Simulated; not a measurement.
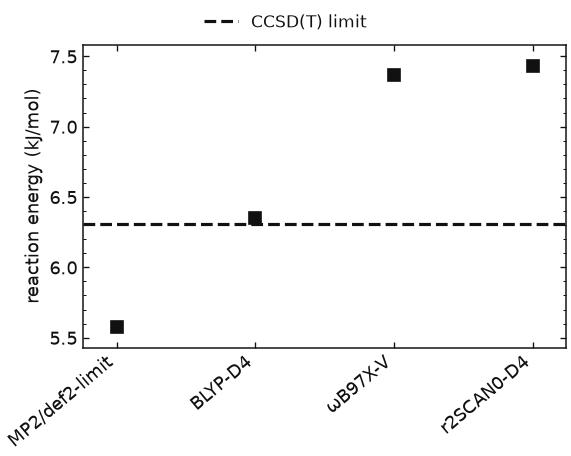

Electronic reaction energy of C₂H₇BO (BCCO) + C₃H₈ (CCC) → C₃H₉B (BC(C)C) + C₂H₆O (CCO) (SMILES in brackets) at several levels (functionals in def2-TZVPP unless a basis is named), isolated molecules at PBE0-D4 triple-zeta geometries, minima by their frequencies, no zero-point or thermal terms. The line is frozen-core CCSD(T) at the basis limit (MP2 extrapolated from triple and quadruple zeta, plus CCSD(T) less MP2 in a smaller set).

Q: What do zero-point energy and temperature add?

A: Zero-point change −0.7 kJ/mol; at 298.15 K and 1 bar the CCSD(T) limit plus thermal terms gives an enthalpy of reaction of 5.3 and a free energy of 5.4 kJ/mol (harmonic PBE0-D4 modes, ideal gas).

Q: Which level comes closest to the line (CCSD(T) limit), and which misses most?

A: Closest BLYP-D4 (6.4 kJ/mol), against 6.3 kJ/mol; farthest r2SCAN0-D4 (7.4 kJ/mol).

Caveats: one conformer of each flexible molecule.
